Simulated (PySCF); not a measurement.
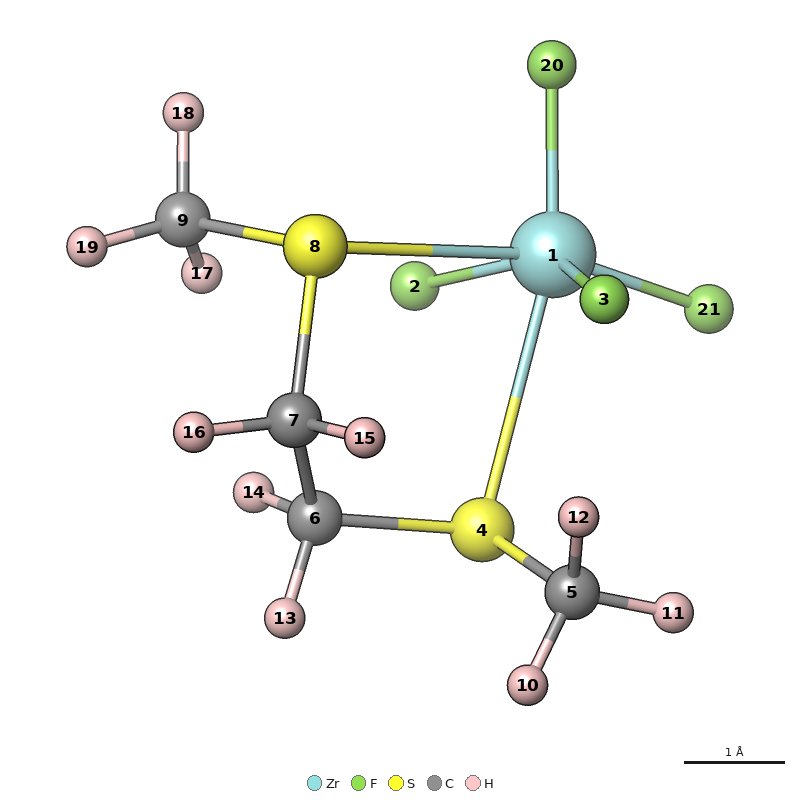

Orthographic view. Distant atoms are faded towards the background colour. Charge 0, singlet. The geometry was computed by an optimisation with PBE0-D3(BJ)/def2-SVP. No frequency run is at hand to confirm it as a minimum.

Write the connection table.

Zr1: F2, F3, S4, S8, F20, F21
F2: Zr1
F3: Zr1
S4: Zr1, C5, C6
C5: S4, H10, H11, H12
C6: S4, C7, H13, H14
C7: C6, S8, H15, H16
S8: Zr1, C7, C9
C9: S8, H17, H18, H19
F20: Zr1
F21: Zr1
(terminal hydrogens appear only as neighbours)

The PBE0-D3(BJ)/def2-SVP geometry optimisation behind this (21 atoms in its input) took 4 min on 2 threads of Intel Xeon 6975P-C, with a peak memory of 1.6 GiB. The host was shared, so the time is rough.
